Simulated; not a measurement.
# Geometry relaxation of AlN (part 1 of 2)

AlN (P6₃mc, 4 atoms in the cell), computed with DFT, r2SCAN, PAW with the program's default frozen-core files, scalar-relativistic, no spin polarisation.

The structure was built on a prototype by a generator; it need not be a known phase. It belongs to a series of runs on one base structure; here: bulk cell relaxed. Figures and captions count atoms from 1; the log counts them from 0 in places.

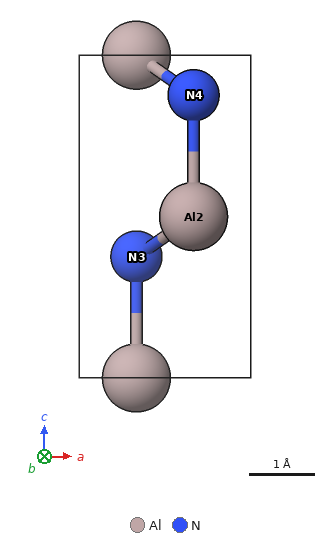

Fig. 1: The input geometry (ball-and-stick view of the cell of the calculation, along the b axis; atoms are numbered from 1 in the order of the input). Near neighbours in the crystal (not all of them lie inside the picture): Al has 4 N at 1.86 to 1.87 Å; N has 4 Al at 1.86 to 1.87 Å.

## Input file
```yaml
crystal:
  lattice:
    - [3.0486945782, 0.0, 0.0]
    - [-1.5243472891, 2.6402469531, 0.0]
    - [0.0, 0.0, 4.9693721624]
  atoms:
    - { symbol: Al, position: [0.3333333333, 0.6666666667, 0.0] }
    - { symbol: Al, position: [0.6666666667, 0.3333333333, 0.5] }
    - { symbol: "N", position: [0.3333333333, 0.6666666667, 0.376] }
    - { symbol: "N", position: [0.6666666667, 0.3333333333, 0.876] }
kpoints:
  mp_grid: { grid: [12, 12, 7] }
scf:
  occupations: { method: fermi_dirac, width: 0.02 }
hamiltonian:
  xc: r2scan
  pseudopotentials: { kind: paw }
output:
  forces: true
  stress: true
  write_density: true
  write_potential: true
  elf: true
  volumetric_format: npy
relax:
  f_tol: 0.005
  max_steps: 40
  cell: {}
```

Run as:
```bash
dft run input.yaml --threads 3 --pin off --max-ram 8192MiB --backend cpu --events-out ev --progress --plain --runs-dir out
```

## The program's output
```
Engine: dft, x86_64-unknown-linux-gnu
Pseudopotentials: kind: paw
Pseudopotential: Al, paw, valence charge 3, recommended cutoff 500 eV (meta_gga), Al.paw
Pseudopotential: N, paw, valence charge 5, recommended cutoff 500 eV (meta_gga), N.paw
Functional definition: r2SCAN
  parameter k0 = 0.174
  parameter k1 = 0.065
  parameter a1 = 4.9479
  exchange = r2scan_x(k0 = k0, k1 = k1, a1 = a1)
  correlation = r2scan_c
Crystal: 4 atoms, lattice volume = 40.000 Å³
Basis set: ecut = 500 eV, 1039 PW (Γ), exchange–correlation on 96×96×160 points (64 copies of the dense FFT grid, shifted against one another)
Bands: 12, of which v1, the nominal top of the filled ones, is band 8 counted from 1 (7 counted from 0)
Symmetry: 12 space group operations
Space group: P63mc (ITA 186), of the structure as read, at distance tolerance 3.4e-5 Å
k-points: 76 of 1008 (time reversal used)
Non-local potential: Al, projectors of the file, l = 0: 2, l = 1: 2, l = 2: 1
Non-local potential: N, projectors of the file, l = 0: 2, l = 1: 2, l = 2: 1
PAW form: soft (Blöchl's): semilocal exchange-correlation on the pseudo side does not see the compensation charge
PAW frozen core: Al, regenerated for the run's functional (the file was generated under x = pbe(κ = 0.804, μ = 0.2195149727645171), c = pbe(β = 0.06672455060314922))
PAW frozen core: N, regenerated for the run's functional (the file was generated under x = pbe(κ = 0.804, μ = 0.2195149727645171), c = pbe(β = 0.06672455060314922))
PAW one-centre angular grid: Al, 302 points (default); XC on 160 Gauss nodes
PAW one-centre angular grid: N, 302 points (default); XC on 160 Gauss nodes
Initial density: superposition of atomic densities (neutral atoms: chi_scale 0, normalization atom), corrected by the library's trained network
Initial wavefunctions: pseudopotential atomic-orbital guess
Functional: x = r2scan, c = r2scan; τ floored in thin density (d = 2e-4 eV/Å³)
SCF iter   1: F=—  HF=-1856.763062 eV  |F-HF|=—  |Δ(HF+E_count)|=         —  Δρ=6.50e-3  dr2=1.63e-2  dr2_τ=3.48e-1  ethr=1.77e-3  ⟨swp⟩=6.2  Hψ=6350  notcnv=0
preconditioner: auto → none  [insulator: Δε(μ)=5.272 eV  Ē_g=14.543 eV  σ=0.020 eV  W_gap=1.00  n_scr=2 (ndim 8)  ℏωp=23.5 eV  f_vac=0.000  D(μ)=0.00/eV (n_scr^D=0)  ε∞_Penn≈3.6]
SCF iter   2: F=—  HF=-1856.914448 eV  |F-HF|=—  |Δ(HF+E_count)|=   1.51e-1  Δρ=4.52e-3  dr2=3.75e-3  dr2_τ=2.55e-4  ethr=1.02e-4  ⟨swp⟩=3.0  Hψ=2722  notcnv=0
SCF iter   3: F=—  HF=-1856.914127 eV  |F-HF|=—  |Δ(HF+E_count)|=   3.21e-4  Δρ=4.99e-4  dr2=6.69e-5  dr2_τ=4.90e-5  ethr=2.34e-5  ⟨swp⟩=2.1  Hψ=1258  notcnv=0
SCF iter   4: F=—  HF=-1856.914130 eV  |F-HF|=—  |Δ(HF+E_count)|=   3.09e-6  Δρ=1.43e-4  dr2=8.06e-6  dr2_τ=5.11e-7  ethr=4.18e-7  ⟨swp⟩=2.1  Hψ=1443  notcnv=0
SCF iter   5: F=—  HF=-1856.914128 eV  |F-HF|=—  |Δ(HF+E_count)|=   1.52e-6  Δρ=7.47e-5  dr2=2.58e-6  dr2_τ=1.95e-7  ethr=5.04e-8  ⟨swp⟩=2.0  Hψ=1518  notcnv=0
SCF iter   6: F=—  HF=-1856.914128 eV  |F-HF|=—  |Δ(HF+E_count)|=   1.66e-7  Δρ=4.20e-5  dr2=8.07e-7  dr2_τ=1.30e-8  ethr=1.61e-8  ⟨swp⟩=1.0  Hψ=912  notcnv=0
SCF iter   7: F=-1856.914128 eV  HF=-1856.914128 eV  |F-HF|=3.89e-8  |Δ(HF+E_count)|=   1.24e-7  Δρ=1.22e-5  dr2=6.81e-8  dr2_τ=1.10e-9  ethr=6.25e-10  ⟨swp⟩=5.1  Hψ=5108  notcnv=0
SCF 1 converged in 7 iterations: F = -1856.914128 eV  dr2 = 6.81e-8
  greatest PAW one-centre occupation: 0.797 electrons in one spin orbital (limit 2), on the N atom at site 3 (counted from 0), in its partial waves of l = 0
relax step   1: F+E_penalty+E_count = -1856.91412786 eV  Δ(F+E_penalty+E_count) = +0.000e0 eV  max|allowed force component| = 1.965e-1 eV/Å  Δτ_max = 0.0000 Å  P = +9.229 GPa  Ω = 40.000 Å³  (7 SCF iters, dr2 threshold 1.00e-7 eV, accepted)
Crystal: 4 atoms, lattice volume = 40.810 Å³
Basis set: ecut = 500 eV, 1087 PW (Γ), exchange–correlation on 96×96×160 points (64 copies of the dense FFT grid, shifted against one another)
Initial density: handed on by an earlier stage of this run
Initial wavefunctions: those handed on with the density
iter 1 solved again at ethr=6.23e-5 eV; its pass at ethr=3.10e-3 eV (dr2=9.96e-3 eV) is discarded
SCF iter   1: F=—  HF=-1856.958025 eV  |F-HF|=—  |Δ(HF+E_count)|=         —  Δρ=4.68e-3  dr2=1.00e-2  dr2_τ=7.55e-3  ethr=6.23e-5  ⟨swp⟩=1.0  Hψ=6446  notcnv=0
preconditioner: auto → none  [insulator: Δε(μ)=5.084 eV  Ē_g=14.297 eV  σ=0.020 eV  W_gap=1.00  n_scr=2 (ndim 8)  ℏωp=23.3 eV  f_vac=0.000  D(μ)=0.00/eV (n_scr^D=0)  ε∞_Penn≈3.6]
SCF iter   2: F=—  HF=-1856.957976 eV  |F-HF|=—  |Δ(HF+E_count)|=   4.89e-5  Δρ=1.68e-3  dr2=6.40e-4  dr2_τ=3.80e-4  ethr=6.23e-5  ⟨swp⟩=2.0  Hψ=1784  notcnv=0
SCF iter   3: F=—  HF=-1856.957910 eV  |F-HF|=—  |Δ(HF+E_count)|=   6.58e-5  Δρ=5.95e-4  dr2=1.08e-4  dr2_τ=6.72e-6  ethr=4.00e-6  ⟨swp⟩=2.2  Hψ=1400  notcnv=0
SCF iter   4: F=—  HF=-1856.957916 eV  |F-HF|=—  |Δ(HF+E_count)|=   5.26e-6  Δρ=1.48e-4  dr2=5.14e-6  dr2_τ=3.42e-7  ethr=6.75e-7  ⟨swp⟩=2.0  Hψ=1520  notcnv=0
SCF iter   5: F=-1856.957917 eV  HF=-1856.957917 eV  |F-HF|=4.61e-8  |Δ(HF+E_count)|=   1.15e-6  Δρ=2.20e-5  dr2=1.09e-7  dr2_τ=5.93e-9  ethr=2.50e-9  ⟨swp⟩=5.8  Hψ=5343  notcnv=0
SCF 2 converged in 5 iterations: F = -1856.957917 eV  dr2 = 1.09e-7
  greatest PAW one-centre occupation: 0.795 electrons in one spin orbital (limit 2), on the N atom at site 2 (counted from 0), in its partial waves of l = 0
relax step   2: F+E_penalty+E_count = -1856.95791686 eV  Δ(F+E_penalty+E_count) = -4.379e-2 eV  max|allowed force component| = 1.350e-1 eV/Å  Δτ_max = 0.0080 Å  P = +4.349 GPa  Ω = 40.810 Å³  energy of the carried Pulay correction = -2.099e-4 eV  (5 SCF iters, dr2 threshold 4.00e-7 eV, accepted)
Crystal: 4 atoms, lattice volume = 41.585 Å³
iter 1 solved again at ethr=5.15e-5 eV; its pass at ethr=3.10e-3 eV (dr2=8.25e-3 eV) is discarded
SCF iter   1: F=—  HF=-1856.970169 eV  |F-HF|=—  |Δ(HF+E_count)|=         —  Δρ=4.17e-3  dr2=8.37e-3  dr2_τ=5.01e-3  ethr=5.15e-5  ⟨swp⟩=1.0  Hψ=5998  notcnv=0
preconditioner: auto → none  [insulator: Δε(μ)=4.870 eV  Ē_g=14.148 eV  σ=0.020 eV  W_gap=1.00  n_scr=2 (ndim 8)  ℏωp=23.0 eV  f_vac=0.000  D(μ)=0.00/eV (n_scr^D=0)  ε∞_Penn≈3.7]
SCF iter   2: F=—  HF=-1856.969987 eV  |F-HF|=—  |Δ(HF+E_count)|=   1.82e-4  Δρ=1.46e-3  dr2=4.83e-4  dr2_τ=3.41e-4  ethr=5.15e-5  ⟨swp⟩=2.0  Hψ=1788  notcnv=0
SCF iter   3: F=—  HF=-1856.969923 eV  |F-HF|=—  |Δ(HF+E_count)|=   6.42e-5  Δρ=4.55e-4  dr2=6.65e-5  dr2_τ=4.23e-6  ethr=3.02e-6  ⟨swp⟩=2.1  Hψ=1374  notcnv=0
SCF iter   4: F=—  HF=-1856.969924 eV  |F-HF|=—  |Δ(HF+E_count)|=   4.06e-7  Δρ=1.03e-4  dr2=2.52e-6  dr2_τ=2.81e-7  ethr=4.15e-7  ⟨swp⟩=2.0  Hψ=1520  notcnv=0
SCF iter   5: F=-1856.969923 eV  HF=-1856.969923 eV  |F-HF|=3.28e-8  |Δ(HF+E_count)|=   1.74e-7  Δρ=1.69e-5  dr2=8.30e-8  dr2_τ=5.15e-9  ethr=2.50e-9  ⟨swp⟩=8.0  Hψ=5440  notcnv=0
SCF 3 converged in 5 iterations: F = -1856.969923 eV  dr2 = 8.30e-8
  greatest PAW one-centre occupation: 0.794 electrons in one spin orbital (limit 2), on the N atom at site 3 (counted from 0), in its partial waves of l = 0
relax step   3: F+E_penalty+E_count = -1856.96992336 eV  Δ(F+E_penalty+E_count) = -1.201e-2 eV  max|allowed force component| = 3.065e-2 eV/Å  Δτ_max = 0.0046 Å  P = +0.164 GPa  Ω = 41.585 Å³  energy of the carried Pulay correction = -4.067e-4 eV  (5 SCF iters, dr2 threshold 4.00e-7 eV, accepted)
Crystal: 4 atoms, lattice volume = 41.621 Å³
iter 1 solved again at ethr=1.40e-7 eV; its pass at ethr=3.10e-3 eV (dr2=2.24e-5 eV) is discarded
SCF iter   1: F=—  HF=-1856.969991 eV  |F-HF|=—  |Δ(HF+E_count)|=         —  Δρ=2.20e-4  dr2=2.32e-5  dr2_τ=3.62e-5  ethr=1.40e-7  ⟨swp⟩=1.3  Hψ=5649  notcnv=0
preconditioner: auto → none  [insulator: Δε(μ)=4.880 eV  Ē_g=14.176 eV  σ=0.020 eV  W_gap=1.00  n_scr=2 (ndim 8)  ℏωp=23.0 eV  f_vac=0.000  D(μ)=0.00/eV (n_scr^D=0)  ε∞_Penn≈3.6]
SCF iter   2: F=—  HF=-1856.969989 eV  |F-HF|=—  |Δ(HF+E_count)|=   2.12e-6  Δρ=8.32e-5  dr2=1.88e-6  dr2_τ=6.96e-7  ethr=1.40e-7  ⟨swp⟩=2.0  Hψ=1456  notcnv=0
SCF iter   3: F=—  HF=-1856.969989 eV  |F-HF|=—  |Δ(HF+E_count)|=   1.41e-7  Δρ=3.05e-5  dr2=3.10e-7  dr2_τ=4.10e-8  ethr=1.44e-9  ⟨swp⟩=8.0  Hψ=5456  notcnv=0
SCF iter   4: F=-1856.969989 eV  HF=-1856.969989 eV  |F-HF|=3.20e-10  |Δ(HF+E_count)|=   4.15e-8  Δρ=8.03e-6  dr2=1.27e-8  dr2_τ=1.10e-9  ethr=1.44e-9  ⟨swp⟩=7.1  Hψ=4799  notcnv=0
SCF 4 converged in 4 iterations: F = -1856.969989 eV  dr2 = 1.27e-8
relax step   4: F+E_penalty+E_count = -1856.96998886 eV  Δ(F+E_penalty+E_count) = -6.550e-5 eV  max|allowed force component| = 1.320e-2 eV/Å  Δτ_max = 0.0008 Å  P = -0.030 GPa  Ω = 41.621 Å³  energy of the carried Pulay correction = -4.160e-4 eV  (4 SCF iters, dr2 threshold 2.30e-7 eV, accepted)
Crystal: 4 atoms, lattice volume = 41.615 Å³
iter 1 solved again at ethr=2.75e-8 eV; its pass at ethr=3.10e-3 eV (dr2=4.40e-6 eV) is discarded
SCF iter   1: F=—  HF=-1856.970006 eV  |F-HF|=—  |Δ(HF+E_count)|=         —  Δρ=1.06e-4  dr2=4.79e-6  dr2_τ=1.45e-5  ethr=2.75e-8  ⟨swp⟩=1.9  Hψ=5761  notcnv=0
preconditioner: auto → none  [insulator: Δε(μ)=4.879 eV  Ē_g=14.180 eV  σ=0.020 eV  W_gap=1.00  n_scr=2 (ndim 8)  ℏωp=23.0 eV  f_vac=0.000  D(μ)=0.00/eV (n_scr^D=0)  ε∞_Penn≈3.6]
SCF iter   2: F=—  HF=-1856.970005 eV  |F-HF|=—  |Δ(HF+E_count)|=   1.41e-6  Δρ=4.07e-5  dr2=5.53e-7  dr2_τ=4.65e-8  ethr=2.75e-8  ⟨swp⟩=2.9  Hψ=1533  notcnv=0
SCF iter   3: F=—  HF=-1856.970005 eV  |F-HF|=—  |Δ(HF+E_count)|=   3.57e-8  Δρ=1.60e-5  dr2=7.43e-8  dr2_τ=1.68e-8  ethr=3.46e-9  ⟨swp⟩=2.2  Hψ=1379  notcnv=0
SCF iter   4: F=-1856.970005 eV  HF=-1856.970005 eV  |F-HF|=1.13e-9  |Δ(HF+E_count)|=   6.25e-9  Δρ=5.49e-6  dr2=5.40e-9  dr2_τ=4.81e-10  ethr=7.65e-11  ⟨swp⟩=7.0  Hψ=4606  notcnv=0
SCF 5 converged in 4 iterations: F = -1856.970005 eV  dr2 = 5.40e-9
relax step   5: F+E_penalty+E_count = -1856.97000469 eV  Δ(F+E_penalty+E_count) = -1.584e-5 eV  max|allowed force component| = 2.642e-5 eV/Å  Δτ_max = 0.0005 Å  P = +0.001 GPa  Ω = 41.615 Å³  energy of the carried Pulay correction = -4.143e-4 eV  (4 SCF iters, dr2 threshold 1.22e-8 eV, accepted)
Initial wavefunctions: pseudopotential atomic-orbital guess (no wavefunctions were taken with the density)
iter 1 solved again at ethr=6.29e-9 eV; its pass at ethr=3.10e-3 eV (dr2=1.01e-6 eV) is discarded
SCF iter   1: F=—  HF=-1856.970378 eV  |F-HF|=—  |Δ(HF+E_count)|=         —  Δρ=8.32e-5  dr2=1.90e-7  dr2_τ=4.51e-7  ethr=6.29e-9  ⟨swp⟩=3.4  Hψ=9101  notcnv=0
preconditioner: auto → none  [insulator: Δε(μ)=4.879 eV  Ē_g=14.179 eV  σ=0.020 eV  W_gap=1.00  n_scr=2 (ndim 8)  ℏωp=23.0 eV  f_vac=0.000  D(μ)=0.00/eV (n_scr^D=0)  ε∞_Penn≈3.6]
SCF iter   2: F=—  HF=-1856.970383 eV  |F-HF|=—  |Δ(HF+E_count)|=   5.02e-6  Δρ=4.15e-5  dr2=4.64e-8  dr2_τ=1.56e-7  ethr=1.19e-9  ⟨swp⟩=2.0  Hψ=1468  notcnv=0
SCF iter   3: F=—  HF=-1856.970385 eV  |F-HF|=—  |Δ(HF+E_count)|=   1.47e-6  Δρ=5.17e-6  dr2=7.63e-9  dr2_τ=1.56e-9  ethr=2.90e-10  ⟨swp⟩=2.0  Hψ=1520  notcnv=0
SCF iter   4: F=—  HF=-1856.970385 eV  |F-HF|=—  |Δ(HF+E_count)|=   6.30e-9  Δρ=1.12e-6  dr2=1.17e-10  dr2_τ=6.47e-11  ethr=4.77e-11  ⟨swp⟩=2.0  Hψ=1439  notcnv=0
SCF iter   5: F=-1856.970385 eV  HF=-1856.970385 eV  |F-HF|=5.46e-12  |Δ(HF+E_count)|=  4.09e-10  Δρ=1.23e-7  dr2=2.15e-12  dr2_τ=7.23e-13  ethr=1.00e-12  ⟨swp⟩=5.2  Hψ=3765  notcnv=0
SCF 6 converged in 5 iterations: F = -1856.970385 eV  dr2 = 2.15e-12
relax step   6: F+E_penalty+E_count = -1856.97038480 eV  Δ(F+E_penalty+E_count) = -3.801e-4 eV  max|allowed force component| = 1.536e-4 eV/Å  Δτ_max = 0.0000 Å  P = -0.003 GPa  Ω = 41.615 Å³  stress off target by 5.61e-3 GPa  SCF on the basis re-selected at this cell (its energy is not comparable with the rows above)  (5 SCF iters)
```

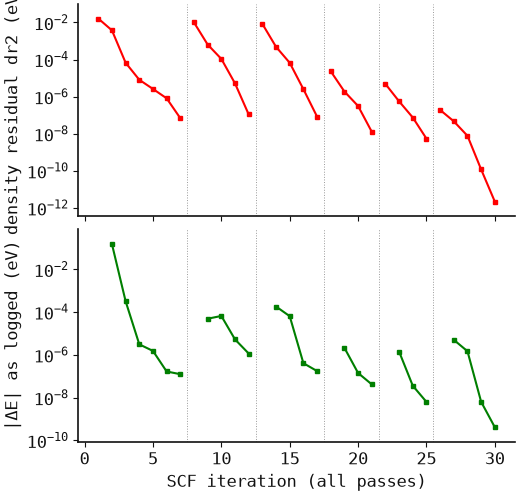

Fig. 2: Convergence of the self-consistent field: density residual dr2 and size of the energy change against the SCF iteration. The dotted lines part the SCF passes of the relaxation: geometry steps, rejected trials and re-solves on a re-selected basis. The 6 passes take 4 to 7 iterations each, 30 in all.

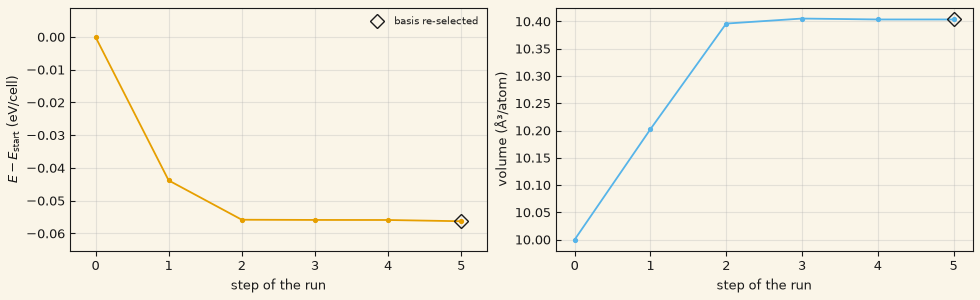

Fig. 3: Progress of the relaxation, step by step (the first geometry is step 0 here and step 1 in the log).

Cost: the run behind this (4 atoms in its input) took 7.8 s of wall time on 3 threads of Intel Xeon 6975P-C (Granite Rapids), with a peak memory of 0.51 GiB. The host was shared with other jobs. The program was a development build.
